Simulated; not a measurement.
# Slab bands of 1T-BiTeI, 2 layers, part 2 of 3

Wanted: the bands of 1T-BiTeI, 2 layers, and its levels against the vacuum.

Plane-wave DFT, PBE-D3(BJ), built-in PAW (the session's first sound run).

So far. Step 2 (Relaxation): The lattice constant a goes from 4.377 to 4.343 Å.

## 3. Bands and layer weights

This step: plane-wave DFT, PBE, built-in PAW.

The bands of the relaxed layer, with projections on the atoms.

The cell differs from the one that the last finished run ended in (c 50.551 → 27.692 Å).

input.yaml

```yaml
crystal:
  lattice:
    - [4.3425441741, 0.0, 0.0]
    - [-2.1712720871, 3.7607535719, 0.0]
    - [0.0, 0.0, 27.6917704031]
  atoms:
    - { symbol: I, position: [0.6666666667, 0.3333333333, 0.3069503999] }
    - { symbol: Bi, position: [0.0, 0.0, 0.3821626929] }
    - { symbol: Te, position: [0.3333333333, 0.6666666667, 0.444632657] }
    - { symbol: I, position: [0.6666666667, 0.3333333333, 0.5554811862] }
    - { symbol: Bi, position: [0.0, 0.0, 0.6306445355] }
    - { symbol: Te, position: [0.3333333333, 0.6666666667, 0.6930496001] }
kpoints:
  mp_grid: { grid: [12, 12, 1] }
  band_path:
    path: [[0, 0, 0], [0.5, 0, 0], [0.33333333, 0.33333333, 0], [0, 0, 0]]
    npoints: 24
hamiltonian:
  xc: pbe
scf:
  occupations: { method: fermi_dirac, width: 0.05 }
  convergence: { dr2_threshold: 1.0e-09 }
efield:
  axis: 3
  dipole_correction: true
  ramp_position: 0.97
  ramp_width: 0.06
output:
  fatbands: true
  dos: { projected: true, e_range: [-8, 5] }
  write_potential: true
  write_density: true
  volumetric_format: npy
  elf: true
```

The run is started by

```bash
$ dft run input.yaml --threads 4 --pin off --max-ram 6144MiB --backend cpu --events-out ev --progress --plain --runs-dir out
```

Numbers of over 12 decimals in the logs are rounded to 6 here.

Log:

```text
[...]
Crystal: 6 atoms, lattice volume = 452.241 Å³
Basis set: ecut = 420 eV, 8859 PW (Γ)
Bands: 58, of which v1, the nominal top of the filled ones, is band 48 counted from 1 (47 counted from 0)
Symmetry: 6 space group operations
[...]
k-points: 19 of 144 (time reversal used)
[...]
SCF iter   1: F=—  HF=-53780.998333 eV  |F-HF|=—  |Δ(HF+E_count)|=         —  Δρ=1.49e-3  dr2=9.04e-2  ethr=1.77e-3  p=0.110 e·Å  D=4.42e-2 V/Å  ΔV_dip=-1.22 eV  dr2_dipole=4.90e-2  V_vac-E_F(+/−)=4.19/5.42 eV  ⟨swp⟩=13.5  Hψ=5860  notcnv=0
efield: sawtooth ramp at fractional position 0.9700 (set: `efield.ramp_position`, or a place that a band, a saddle search or an elastic batch's reference lends), width 0.0600; the density the first Hamiltonian is built on has a dipole p = 0.110 e·Å; the dipole correction subtracts the counter field D = 4.42e-2 V/Å, which shifts the + side's vacuum level by -1.22 eV against the − side's; the planar-averaged density in the ramp window peaks in size at 1.1e-5 e/Å³
[...]
SCF iter   2: F=—  HF=-53781.028538 eV  |F-HF|=—  |Δ(HF+E_count)|=   3.02e-2  Δρ=2.39e-3  dr2=3.22e-1  ethr=9.41e-5  p=0.003 e·Å  D=1.32e-3 V/Å  ΔV_dip=-0.04 eV  dr2_dipole=1.99e-1  V_vac-E_F(+/−)=4.82/4.85 eV  ⟨swp⟩=3.8  Hψ=2187  notcnv=0  defer=62
[...]
SCF iter  13: F=-53780.991558 eV  HF=-53780.991558 eV  |F-HF|=6.77e-10  |Δ(HF+E_count)|=  4.00e-10  Δρ=1.52e-7  dr2=5.43e-10  ethr=1.04e-12  p=0.071 e·Å  D=2.83e-2 V/Å  ΔV_dip=-0.78 eV  dr2_dipole=2.78e-10  V_vac-E_F(+/−)=4.41/5.19 eV  ⟨swp⟩=12.1  Hψ=3814  notcnv=0
SCF 1 converged in 13 iterations: F = -53780.991558 eV  dr2 = 5.43e-10
[...]
NSCF: frozen V_eff on 73 k-points
efield: sawtooth ramp at fractional position 0.9700 (kept from the solve that this one continues, or follows in the run), width 0.0600; the density the first Hamiltonian is built on has a dipole p = 0.071 e·Å; the dipole correction subtracts the counter field D = 2.83e-2 V/Å, which shifts the + side's vacuum level by -0.78 eV against the − side's; the planar-averaged density in the ramp window peaks in size at 7.8e-6 e/Å³
[...]
SCF converged after 13 iterations
Free energy (F): -53780.991558 eV
[...]
Internal energy: -53780.991558 eV  (E = F + TS)
E sigma→0 (E₀):  -53780.991558 eV
Entropy (-TS):   -0.000000 eV (-0.000 meV/atom)
Fermi energy:    1.520241 eV
Dipole field:    D = 0.028287 V/Å  (p = 0.070696 e·Å, saw-weighted, corrected)
Work function:   Φ+ = 4.4058 eV   Φ− = 5.1891 eV
Levels:          The Fermi level and band energies are counted from a zero that moves with the ramp; work functions are not
[...]
--- Band table (eV; the first three rows and the last of 19) ---
  k-point 0: bands = [... 44 lower, -0.0368, 0.3848, 0.3848, 0.6599, 2.0770, 2.4664, 2.6346, 2.6346, ... 6 higher]
  k-point 1: bands = [... 44 lower, 0.0037, 0.3363, 0.3834, 0.8268, 2.2593, 2.6393, 2.7444, 2.8024, ... 6 higher]
  k-point 2: bands = [... 44 lower, -0.0863, 0.3121, 0.3416, 0.7707, 2.3883, 2.9156, 2.9960, 3.2248, ... 6 higher]
  k-point 18: bands = [... 44 lower, -0.3645, -0.3291, -0.1901, 0.2715, 3.0120, 3.5369, 3.8921, 3.9313, ... 6 higher]
```

It took 77 s on 4 threads of Arm Neoverse V2, shared host; peak memory 1.7 GiB; 5.1 min of CPU time.

In the SCF lines HF is the Harris–Foulkes energy and dr2 the Hartree energy of the density residual, in eV; the loop may stop once dr2 is under the threshold and the program's other checks hold. Hψ counts applications of the Hamiltonian.

This step gave:

```
dipole along the normal            : 0.07070 e·Å
gap along the path                 : 1.225 eV
smallest direct gap along the path : 1.389 eV
step between the vacuum levels     : -0.7833 eV
ionisation energy, upper face      : 5.074 eV
electron affinity, upper face      : 3.849 eV
ionisation energy, lower face      : 5.858 eV
gap, the smaller of path and mesh  : 1.225 eV
```

The density of states has structure finer than the step of the table below, so its rows give means over 0.5 eV, whole bins alone (the curve runs from -8 to 2.52 eV). Peaks (eV: height): -2.66: 13.6, -2.01: 18.7, -1.52: 11.0, -1.22: 10.1, 1.71: 12.3, 2.04: 12.9, 2.39: 10.6.

Density of states against energy, zero at the Fermi level of the run, which the smearing sets inside the gap; means over each step:

```tsv
energy (eV)	density of states (states/eV a cell)
-5.5	0
-5.0	1.49
-4.5	3.94
-4.0	5.10
-3.5	6.01
-3.0	4.84
-2.5	6.90
-2.0	8.37
-1.5	7.60
-1.0	3.74
-0.5	0.349
0.0	0
0.5	0.0946
1.0	2.21
1.5	5.92
2.0	7.94
```

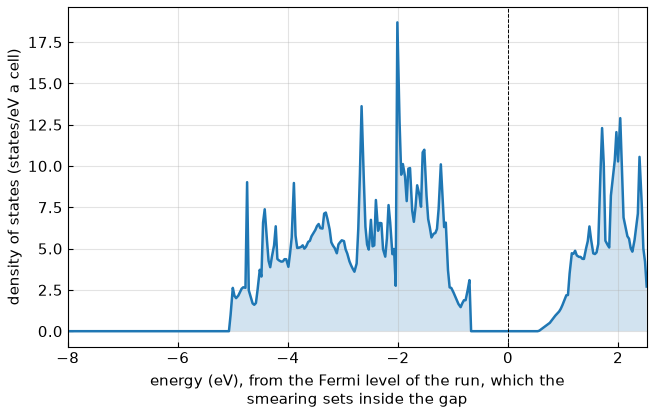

Density of states against energy.

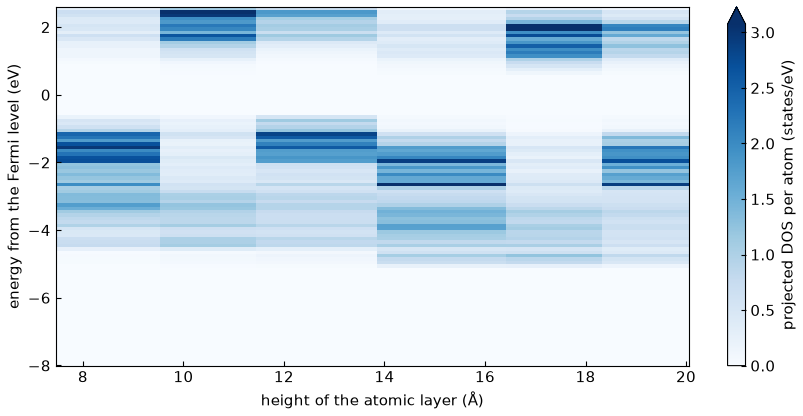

Projected DOS per atom over height of the atomic layer and energy from the Fermi level. Layers: I Bi Te I Bi Te from below.

Shares of the projected weight; 6 atomic layers. Electronic bands along the path, in eV, zero at the Fermi level of the run, which the smearing sets inside the gap:

```tsv
point	band 45	band 46	band 47	band 48	band 49	band 50	band 51	band 52
Γ	-1.56	-1.14	-1.14	-0.86	0.56	0.95	1.11	1.11
M	-1.97	-1.93	-1.46	-1.39	1.11	1.72	1.85	1.95
K	-1.88	-1.85	-1.71	-1.25	1.49	2.02	2.37	2.41
Γ	-1.56	-1.14	-1.14	-0.86	0.56	0.95	1.11	1.11
```

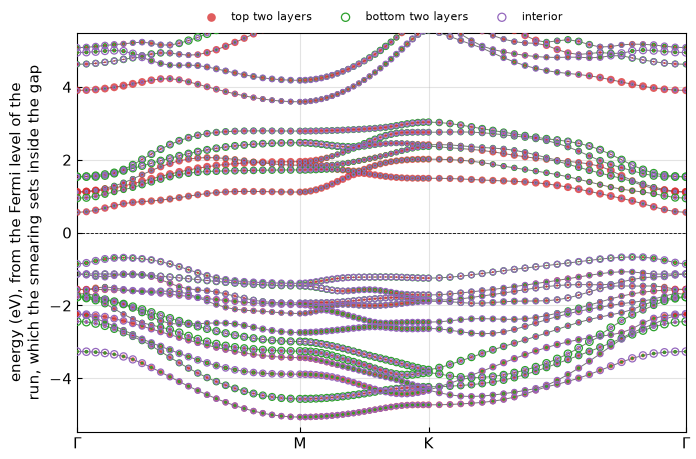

Electronic bands along the path; dots are coloured as in the legend, and their area grows with the weight.

Surface states, by row:

```tsv
point	level (eV from the Fermi level)	share on the top two layers	share on the bottom two layers
Γ	1.114	0.9028	0.0254
Γ	1.114	0.9028	0.0254
```

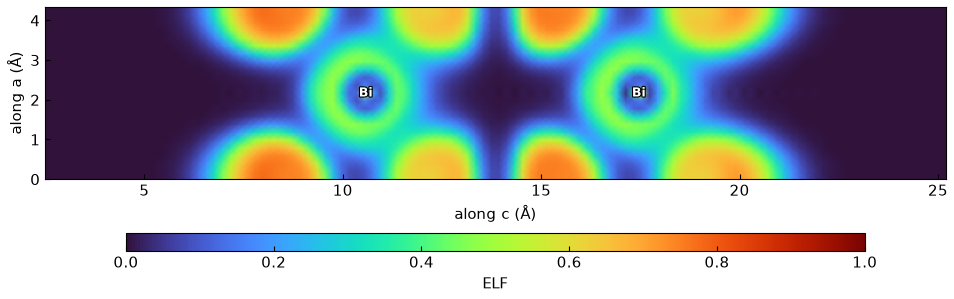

ELF in the ca plane at fractional y = 0.000, with atoms of Bi within 0.2 Å of it. It is the smooth field of the valence electrons, not physical close to the nuclei. The map starts off the cell's origin, so that atoms lie inside it. The far vacuum is left out of the map.

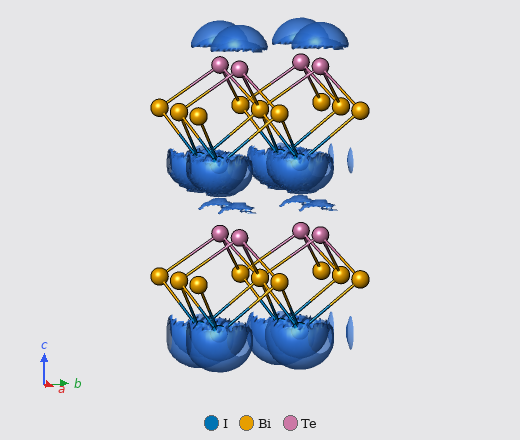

Surface of ELF = 0.73. 2×2×1 cells are drawn.

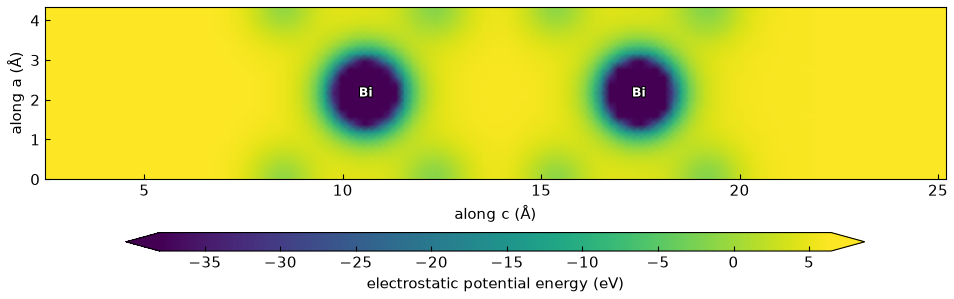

Electrostatic potential energy in the ca plane at fractional y = 0.000, with atoms of Bi within 0.2 Å of it. With pseudopotentials it is smooth inside the atoms' cores, unlike the true potential. The map starts off the cell's origin, so that atoms lie inside it. The far vacuum is left out of the map.

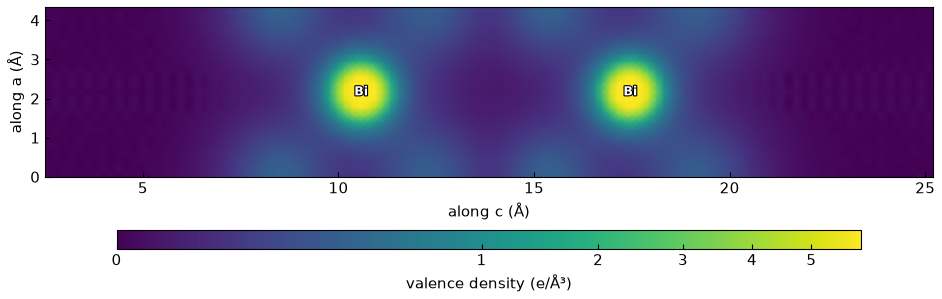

Valence density in the ca plane at fractional y = 0.000, with atoms of Bi within 0.2 Å of it. It is the smooth field of the valence electrons, not physical close to the nuclei. The map starts off the cell's origin, so that atoms lie inside it. The colour scale is stretched toward low values. The far vacuum is left out of the map.

The gap is 1.23 eV, with the valence edge 5.07 eV and the conduction edge 3.85 eV under the upper vacuum level. Spin-orbit coupling is still left out here.

## 4. With spin-orbit coupling

This step: plane-wave DFT, PBE, fully relativistic PAW with spin-orbit coupling.

Heavy atoms split their bands by spin-orbit coupling, so the bands are run again with fully relativistic files.

input.yaml, the sections that differ from step 3:

```yaml
hamiltonian:
  xc: pbe
  pseudopotentials: { kind: paw_fr }
magnetization:
  noncollinear: true
  spin_orbit: true
scf:
  occupations: { method: fermi_dirac, width: 0.05 }
  convergence: { dr2_threshold: 1.0e-08 }
output:
  fatbands: true
  write_potential: true
  write_density: true
  volumetric_format: npy
kpoints:
  mp_grid: { grid: [12, 12, 1] }
  band_path:
    path: [[0, 0, 0], [0.5, 0, 0], [0.33333333, 0.33333333, 0], [0, 0, 0]]
    npoints: 14
# crystal, efield: as in step 3
```

Log:

```text
[...]
non-collinear run that drives no moment, with spin-orbit: no starting moment large enough to seed its density (crystal.atoms[].spin), no starting occupations that ask for one, no magnetisation constraint and no magnetic field, so the semilocal B_xc is pinned to zero
Crystal: 6 atoms, lattice volume = 452.241 Å³
Basis set: ecut = 420 eV, 8859 PW (Γ)
Bands: 116, of which v1, the nominal top of the filled ones, is band 96 counted from 1 (95 counted from 0)
Symmetry: 6 space group operations + 6 with time reversal
[...]
k-points: 19 of 144 (time reversal used)
Projection manifold: j_resolved (fully-relativistic pseudo-atomic orbitals)
[...]
SCF iter   1: F=—  HF=-53876.163880 eV  |F-HF|=—  |Δ(HF+E_count)|=         —  Δρ=1.11e-2  dr2=1.43e0  dr2_m=0.00e0 (ungated)  ethr=1.55e-3  |M|=0.00e0 ∫|m|=0.00e0 μB  |m|>n=0.0e0 m-floor=0.0e0 τ_xc=0.0e0  β_m=0.30  p=0.000 e·Å  D=3.07e-6 V/Å  ΔV_dip=-0.00 eV  dr2_dipole=6.95e-2  V_vac-E_F(+/−)=5.17/5.17 eV  ⟨swp⟩=4.4  Hψ=14387  notcnv=0
[...]
spin=Noncollinear: Resta preconditioning applied to the charge; magnetization (m_x, m_y, m_z) channels mix plain (no charge-response kernel on spin).
SCF iter   2: F=—  HF=-53875.910462 eV  |F-HF|=—  |Δ(HF+E_count)|=   2.53e-1  Δρ=7.08e-3  dr2=3.59e-1  dr2_m=0.00e0 (ungated)  ethr=1.49e-3  |M|=0.00e0 ∫|m|=0.00e0 μB  |m|>n=0.0e0 m-floor=0.0e0 τ_xc=0.0e0  β_m=0.42  p=0.076 e·Å  D=3.05e-2 V/Å  ΔV_dip=-0.85 eV  dr2_dipole=6.23e-3  V_vac-E_F(+/−)=4.91/5.75 eV  ⟨swp⟩=3.8  Hψ=4567  notcnv=0  defer=133
[...]
SCF iter  14: F=-53875.873938 eV  HF=-53875.873938 eV  |F-HF|=7.57e-10  |Δ(HF+E_count)|=  1.09e-10  Δρ=1.98e-7  dr2=8.76e-10  dr2_m=0.00e0 (ungated)  ethr=1.04e-11  |M|=0.00e0 ∫|m|=0.00e0 μB  |m|>n=0.0e0 m-floor=0.0e0 τ_xc=0.0e0  p=0.081 e·Å  D=3.26e-2 V/Å  ΔV_dip=-0.90 eV  dr2_dipole=3.98e-10  V_vac-E_F(+/−)=4.66/5.57 eV  ⟨swp⟩=1.0  Hψ=4407  notcnv=0
SCF 1 converged in 14 iterations: F = -53875.873938 eV  dr2 = 8.76e-10
[...]
SCF converged after 14 iterations
Magnetization: |M| = 0.0000 μB,  M = (+0.0000, +0.0000, +0.0000) μB
Absolute magnetization: 0.0000 μB (∫|m|)
  site 0: m = (+0.0000, +0.0000, +0.0000) μB, |m| = 0.0000 μB  (R = 1.34 Å)
  site 1: m = (+0.0000, +0.0000, +0.0000) μB, |m| = 0.0000 μB  (R = 1.26 Å)
  site 2: m = (+0.0000, +0.0000, +0.0000) μB, |m| = 0.0000 μB  (R = 1.26 Å)
  site 3: m = (+0.0000, +0.0000, +0.0000) μB, |m| = 0.0000 μB  (R = 1.34 Å)
  site 4: m = (+0.0000, +0.0000, +0.0000) μB, |m| = 0.0000 μB  (R = 1.26 Å)
  site 5: m = (+0.0000, +0.0000, +0.0000) μB, |m| = 0.0000 μB  (R = 1.26 Å)
Free energy (F): -53875.873938 eV
[...]
Internal energy: -53875.872892 eV  (E = F + TS)
E sigma→0 (E₀):  -53875.873415 eV
Entropy (-TS):   -0.001046 eV (-0.174 meV/atom)
Fermi energy:    1.177168 eV
Dipole field:    D = 0.032616 V/Å  (p = 0.081516 e·Å, saw-weighted, corrected)
Work function:   Φ+ = 4.6636 eV   Φ− = 5.5668 eV
[...]
--- Band table (eV; the first three rows and the last of 19) ---
  k-point 0: bands = [... 92 lower, 0.7209, 0.7209, 0.7878, 0.7878, 1.3124, 1.3124, 1.6331, 1.6331, ... 16 higher]
  k-point 1: bands = [... 92 lower, 0.5115, 0.5340, 0.8835, 0.9954, 1.3501, 1.6386, 1.8207, 2.0037, ... 16 higher]
  k-point 2: bands = [... 92 lower, 0.3799, 0.4031, 0.8624, 0.9040, 1.7912, 1.8193, 2.3242, 2.3621, ... 16 higher]
  k-point 18: bands = [... 92 lower, -0.2458, -0.1459, 0.3468, 0.3566, 2.4383, 2.8586, 3.3133, 3.3198, ... 16 higher]
```

Wall time 7.1 min (4 threads); peak memory 4.5 GiB.

This step gave:

```
energy at zero smearing            : -53875.8734 eV
dipole along the normal            : 0.08152 e·Å
gap along the path                 : 0.1893 eV
smallest direct gap along the path : 0.2540 eV
step between the vacuum levels     : -0.9032 eV
ionisation energy, upper face      : 4.817 eV
electron affinity, upper face      : 4.628 eV
ionisation energy, lower face      : 5.721 eV
gap, the smaller of path and mesh  : 0.1893 eV
```

Shares of the projected weight; 6 atomic layers. Electronic bands along the path, in eV, zero at the Fermi level of the run, which the smearing sets inside the gap:

```tsv
point	band 93	band 94	band 95	band 96	band 97	band 98	band 99	band 100
Γ	-0.46	-0.46	-0.39	-0.39	0.14	0.14	0.46	0.46
M	-1.18	-1.18	-0.78	-0.78	1.07	1.07	1.58	1.58
K	-1.42	-1.32	-0.83	-0.82	1.26	1.68	2.14	2.14
Γ	-0.46	-0.46	-0.39	-0.39	0.14	0.14	0.46	0.46
```

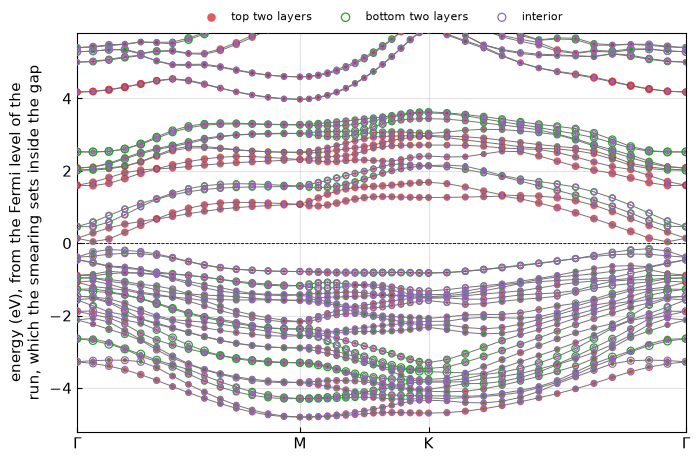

Electronic bands along the path; dots are coloured as in the legend, and their area grows with the weight.

The gap is 0.19 eV, with the valence edge 4.82 eV and the conduction edge 4.63 eV under the upper vacuum level.

(Continued in part 3 of 3.)

[Logs are printed without paths, hosts, clocks, repeated set-up lines and the standing remarks that a program may print on its own settings, such as how far it seeks lower states.]

[Hosts, paths, dates, database ids (printed as entryN), source tags and the programs' standing remarks are cut or masked in the printed files.]

[Maps of the electrostatic potential energy from the program leave out the sawtooth potential of an applied field or a dipole correction, so their vacuum need not be flat; planar profiles and work functions include it.]
